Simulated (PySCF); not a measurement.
# GeS (germanium sulfide (GeS)): levels of theory compared

Aim: a comparison of 5 runs (BCCD(T)/STO-6G, CCSDT(Q)/STO-6G, CCSDTQ/STO-6G, NEVPT2(2,2)/STO-6G, QCISD(T)/STO-6G) of GeS (germanium sulfide (GeS)). The job is set up through a Python script.

The calculation is run with PySCF 2.14.0.

## (1) The molecule

GeS has 2 atoms, charge 0, and is taken as a singlet. SMILES: `[S+]#[Ge-]`. Geometry: the measured bond length.

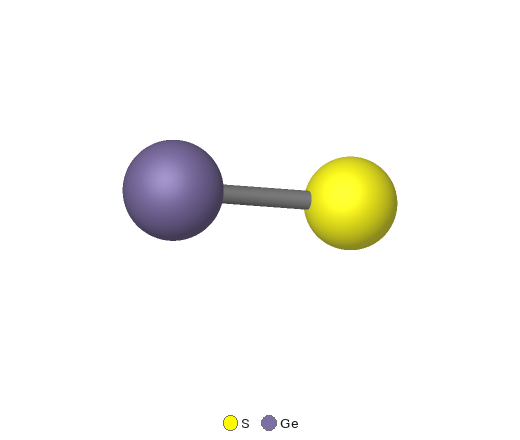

The structure, seen from a chosen angle (sulfur yellow, germanium purple).

## (2) The energy at BCCD(T)/STO-6G (run 1)

Input file job.py:

```python
from pyscf import gto, cc
from pyscf.cc.bccd import bccd_kernel_

system = gto.Mole()
system.atom = '''
S      0.000000     0.000000     0.000000
Ge     0.000000     0.000000     3.802291
'''
system.verbose = 4
system.charge = 0
system.max_memory = 1860
system.basis = 'sto-6g'
system.unit = 'bohr'
system.build()

mf = system.RHF()
mf.conv_tol = 1e-10
mf.kernel()
if not mf.converged:
    mf = mf.newton().run(mf.mo_coeff, mf.mo_occ)

mycc = cc.CCSD(mf, frozen=14).run()
mycc = bccd_kernel_(mycc, diis=True)
e_t = mycc.ccsd_t()
energy = mycc.e_tot + e_t
print('Final energy', energy)
```

Started as:

```bash
$ OMP_NUM_THREADS=1 python job.py
```

The program printed:

```text
PySCF version 2.14.0

[... 54 lines left out ...]
converged SCF energy = -2460.41466276553
[... 12 lines left out ...]
Init t2, MP2 energy = -2460.51297267057  E_corr(MP2) -0.0983099050422496
[... 13 lines left out ...]
CCSD converged
[... 26 lines left out ...]
CCSD converged
[... 25 lines left out ...]
CCSD converged
[... 24 lines left out ...]
CCSD converged
[... 21 lines left out ...]
CCSD converged
[... 3 lines left out ...]
Final energy -2460.5223370788713
```

Wall time 1.9 s (1 thread of Arm Neoverse V1, shared host); peak memory 0.12 GiB.

## (3) A single-point energy at CCSDT(Q)/STO-6G (run 2)

Input file mol.xyz:

```xyz
2
GeS
S      0.000000     0.000000     0.000000
Ge     0.000000     0.000000     2.012086
```

Input file input.py:

```python
# germanium sulfide (GeS)
from pyscf import gto, cc

mol = gto.Mole()
mol.atom = 'mol.xyz'
mol.max_memory = 1860
mol.spin = 0
mol.verbose = 3
mol.basis = 'sto-6g'
mol.build()

calc0 = mol.RHF()
calc0.conv_tol = 1e-10
calc0.kernel()
if not calc0.converged:
    calc0 = calc0.newton().run(calc0.mo_coeff, calc0.mo_occ)

mycc = cc.CCSDT(calc0, frozen=14)
mycc.kernel()
e_bracket, e_q = mycc.ccsdt_q()
e_tot = mycc.e_tot + e_q
print('E(%s) = %.9f' % ('CCSDT(Q)', e_tot))
```

Started as:

```bash
$ OMP_NUM_THREADS=1 python input.py
```

The program printed:

```text
converged SCF energy = -2460.41466271926
_make_eris_incore_RCCSDT

WARN: A large `blksize` is being used, which may cause large memory consumption
      for storing contraction intermediates. If memory is sufficient, consider using
      `pyscf.cc.rccsdt_highm.RCCSDT` instead.

RCCSDT converged
E(RCCSDT) = -2460.523803552391   E_corr = -0.1091408331359098
E_corr(same-spin) = -0.0213737953156449
E_corr(oppo-spin) = -0.087767037820265
_make_eris_incore_RCCSDT
E(CCSDT(Q)) = -2460.523008041
```

Run time: 4.8 s. Hardware: 1 thread of Arm Neoverse V1, shared host; peak memory 0.12 GiB.

Runs 3 to 4 aren't shown in full; the table further down has their settings and results.

## (4) A single-point energy at QCISD(T)/STO-6G (run 5)

Input file geometry.xyz:

```xyz
2
GeS
S      0.000000     0.000000     0.000000
Ge     0.000000     0.000000     2.012086
```

Input file input.py:

```python
# germanium sulfide (GeS)
from pyscf import gto, scf, cc

mol = gto.M(
    atom='geometry.xyz',
    basis='sto-6g',
    max_memory=1860,
    verbose=3,
    spin=0,
)

mf = scf.RHF(mol)
mf.conv_tol = 1e-10
mf.kernel()
if not mf.converged:
    mf = mf.newton().run(mf.mo_coeff, mf.mo_occ)

mycc = cc.QCISD(mf, frozen=14)
mycc.kernel()
e_t = mycc.qcisd_t()
etot = mycc.e_tot + e_t
print('E = %.10f Eh' % etot)
```

Started as:

```bash
$ OMP_NUM_THREADS=1 python input.py
```

The program printed:

```text
converged SCF energy = -2460.41466271926
E(QCISD) = -2460.51964921407  E_corr = -0.1049864948150124
QCISD(T) correction = -0.00455813202992637
E = -2460.5242073461 Eh
```

Wall time 1.4 s (1 thread of Arm Neoverse V1, shared host); peak memory 0.1 GiB.

## (5) The series

| run | level | energy (Eh) | correlation energy (mEh) | wall time |
| --- | --- | --- | --- | --- |
| 1 | BCCD(T)/STO-6G | -2460.522337 | -107.7 | 1.9 s |
| 2 | CCSDT(Q)/STO-6G | -2460.523008 | -108.3 | 4.8 s |
| 3 | CCSDTQ/STO-6G | -2460.523174 | -108.5 | 12 s |
| 4 | NEVPT2(2,2)/STO-6G | -2460.503656 | – | 1.7 s |
| 5 | QCISD(T)/STO-6G | -2460.524207 | -109.5 | 1.4 s |

## (6) Results

| quantity | value |
| --- | --- |
| run 5: total energy | -2460.52421 Eh |
| run 5: dipole moment (Hartree–Fock density) | 1.22 D |
| run 5: HOMO energy (Hartree–Fock orbitals) | -6.47 eV |
| run 5: LUMO energy (Hartree–Fock orbitals) | 5.37 eV |
| run 5: HOMO–LUMO gap (Hartree–Fock orbitals) | 11.84 eV |
| run 5: correlation energy (14 core orbitals frozen) | -109.5 mEh |
| run 5: (T) correction | -4.56 mEh |
| run 5: T1 diagnostic | 0.032 |

**Reading.** In runs 2, 3, 5 the T1 diagnostic is large, so a single reference may not serve. In runs 1, 2, 3, 4, 5 the basis is minimal, so dipoles, gaps and forces are rough. All runs together took 22 s, the longest 12 s.
